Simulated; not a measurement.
# Nb4Ga: from a guess to a relaxed structure

Where does this trial cell of Nb4Ga go when cell and atoms are let free?

Program: an electronic-structure code. Level of theory: DFT PBE, scalar-relativistic, plane waves, PAW. These are calculated values, not measurements.

## (1) Starting point

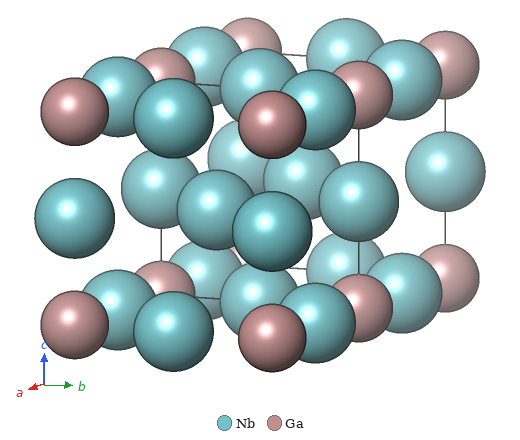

Start, viewed slightly off an axis; niobium teal, gallium pink. 2×1×1 cells are drawn. Atoms on the faces are drawn again on the opposite ones.

Coordinates:

```cif
data_structure
_symmetry_space_group_name_H-M 'Pm-3m'
_symmetry_Int_Tables_number 221
_cell_length_a 4.4865
_cell_length_b 4.4865
_cell_length_c 4.4865
_cell_angle_alpha 90.000
_cell_angle_beta 90.000
_cell_angle_gamma 90.000
_cell_volume 90.30
loop_
_atom_site_label
_atom_site_type_symbol
_atom_site_symmetry_multiplicity
_atom_site_Wyckoff_symbol
_atom_site_fract_x
_atom_site_fract_y
_atom_site_fract_z
_atom_site_occupancy
Nb1 Nb 3 d 0.50000 0.00000 0.00000 1
Nb2 Nb 1 b 0.50000 0.50000 0.50000 1
Ga1 Ga 1 a 0.00000 0.00000 0.00000 1
```

The cell is invented: random cell by space group and Wyckoff sites (Pm-3m, No. 221). Lengths come from tabulated atomic sizes and are only a guess.

## (2) A first look at the guess

input.yaml

```yaml
crystal:
  lattice:
    - [4.48645888, 0.0, 0.0]
    - [0.0, 4.48645888, 0.0]
    - [0.0, 0.0, 4.48645888]
  atoms:
    - { symbol: Nb, position: [0.5, 0.0, 0.0] }
    - { symbol: Nb, position: [0.0, 0.5, 0.0] }
    - { symbol: Nb, position: [0.0, 0.0, 0.5] }
    - { symbol: Nb, position: [0.5, 0.5, 0.5] }
    - { symbol: Ga, position: [0.0, 0.0, 0.0] }
basis:
  ecutwfc: 420
kpoints:
  mp_grid: { grid: [4, 4, 4] }
hamiltonian:
  xc: pbe
scf:
  occupations: { method: gaussian, width: 0.1 }
  lower_state_search: "off"
output:
  forces: true
  stress: true
  eigenvalues: true
```

Command:

```bash
$ dft run input.yaml --threads 1 --pin off --max-ram 2048MiB --backend cpu --events-out ev --progress --plain --runs-dir out
```

Output, shortened:

```text
Warning: RAYON_NUM_THREADS=1 ignored (pool sized by the plan → 1); use --threads N
[...]
Pseudopotentials: kind: paw
Pseudopotential: Nb, paw, valence charge 13, recommended cutoff 420 eV (normal), Nb.paw
Pseudopotential: Ga, paw, valence charge 13, recommended cutoff 420 eV (normal), Ga.paw
Functional definition: PBE
[...]
Crystal: 5 atoms, lattice volume = 90.305 Å³
Basis set: ecut = 420 eV, 1791 PW (Γ), exchange–correlation on 60×60×60 points (8 copies of the dense FFT grid, shifted against one another)
Bands: 39, of which v1, the nominal top of the filled ones, is band 33 counted from 1 (32 counted from 0)
Symmetry: 48 space group operations
Space group: Pm-3m (ITA 221), of the structure as read, at distance tolerance 4.5e-5 Å
[...]
SCF converged after 7 iterations
Free energy (F): -21985.408471 eV
[...]
E sigma→0 (E₀):  -21985.390074 eV
Entropy (-TS):   -0.036793 eV (-7.359 meV/atom)
Fermi energy:    16.090343 eV
[...]
--- Forces (eV/Å), atoms counted from 1 ---
  atom   1  Nb    -0.00000000    -0.00000000     0.00000000
  atom   2  Nb     0.00000000     0.00000000    -0.00000000
  atom   3  Nb     0.00000000    -0.00000000     0.00000000
  atom   4  Nb     0.00000000    -0.00000000    -0.00000000
  atom   5  Ga    -0.00000000     0.00000000     0.00000000
[...]
--- Stress (GPa, compression-positive) ---
       28.260944       0.000000      -0.000000
        0.000000      28.260944       0.000000
        0.000000       0.000000      28.260944
  P = ⅓ Tr σ = 28.2609 GPa (282.609 kbar)
--- Band table (eV; the first three rows and the last of 10) ---
[...]
```

Wall time 2 s (1 thread of Arm Neoverse V1, shared host); peak memory 0.34 GiB.

The probe gives pressure 28.3 GPa, largest force 0.00 eV/Å, gap on this mesh none (metal). A cheap, loose relaxation comes first.

(Part 1 of 3 ends here.)
